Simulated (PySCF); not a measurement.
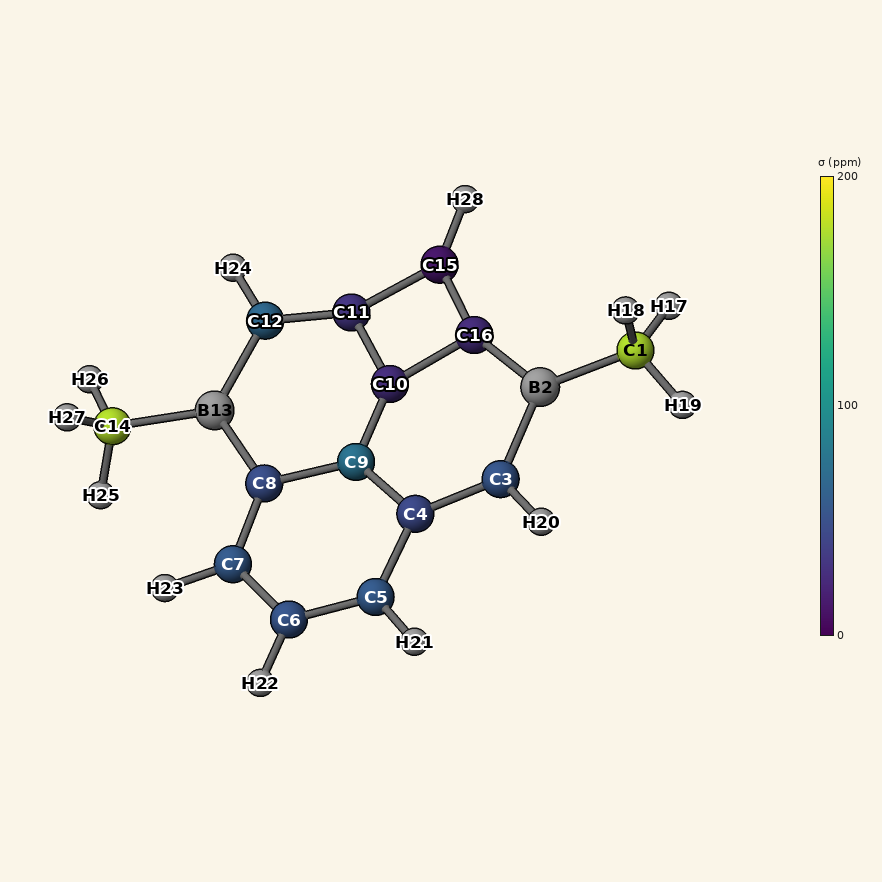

Atoms are coloured by their isotropic NMR shieldings (C only, the others grey). Computed geometry: GFN2-xTB optimisation. No frequency run is at hand to confirm it as a minimum. Level of theory: GIAO KT3/pcSseg-1 NMR shielding, non-relativistic, gas phase (PySCF 2.14.0).

**Which C atom is the most shielded (lowest chemical shift)?**

C14 (177.0 ppm).

**Which C atom is the least shielded (highest chemical shift)?**

C15 (12.5 ppm).

**How wide is the range of C shifts?**

164.5 ppm.

Give the isotropic NMR shieldings of the C atoms atom by atom.

```csv
atom,σ (ppm)
C1,175.8
C3,54.6
C4,44.7
C5,57.3
C6,53.8
C7,57.1
C8,48.6
C9,75.4
C10,26.9
C11,31.4
C12,67.8
C14,177.0
C15,12.5
C16,26.2
```

The geometry is semi-empirical. Around B such bond lengths and angles can be off by a tenth of an ångström or more and by several degrees, and values that hang on the shape move with them.

Time and hardware: the KT3/pcSseg-1 NMR shielding run behind this (28 atoms in its input) took 52 s (wall time) on one thread of Arm Neoverse N1, with a peak memory of 0.62 GiB. The host was shared with other jobs, which can slow a run.
